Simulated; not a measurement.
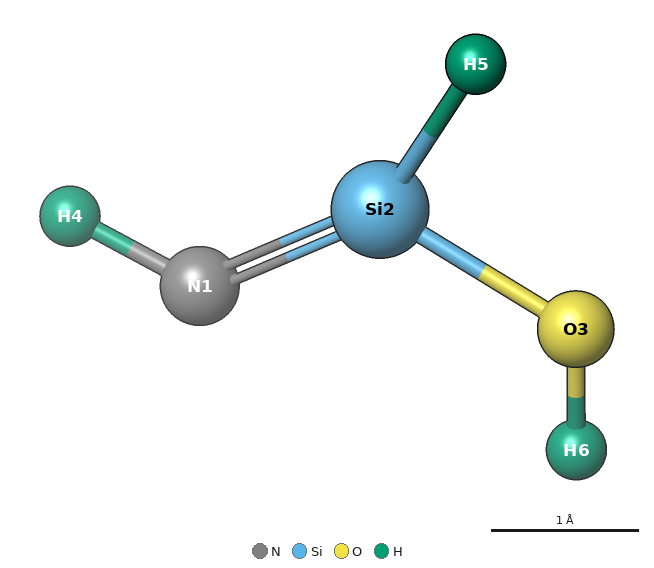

The picture comes from a calculation with the program.

Orthographic view. Distant atoms are faded towards the background colour. Geometry: moved along internal coordinates away from the minimum.

Write a MOL file (V2000) with the atoms in numerical order, bonds sorted by atom number with the orders drawn, and coordinates in the frame of the picture: x right, y up, z towards the viewer, origin at the mean position.

```
H3NOSi
                    3D

  6  5  0  0  0  0  0  0  0  0999 V2000
   -1.2300   -0.1800   -0.6400 N   0  0  0  0  0  0  0  0  0  0  0  0
    0.0000    0.3400    0.2100 Si  0  0  0  0  0  4  0  0  0  0  0  0
    1.3400   -0.4800    0.2800 O   0  0  0  0  0  0  0  0  0  0  0  0
   -2.1100    0.2900   -0.7300 H   0  0  0  0  0  0  0  0  0  0  0  0
    0.6500    1.3300    1.0900 H   0  0  0  0  0  0  0  0  0  0  0  0
    1.3400   -1.3000   -0.2200 H   0  0  0  0  0  0  0  0  0  0  0  0
  1  2  2  0
  1  4  1  0
  2  3  1  0
  2  5  1  0
  3  6  1  0
M  END
```

Run time: the PBE-D4/def2-TZVPP run behind this (6 atoms in its input) took 1.6 s of wall time on 2 threads (processor not recorded). The program was a development build.
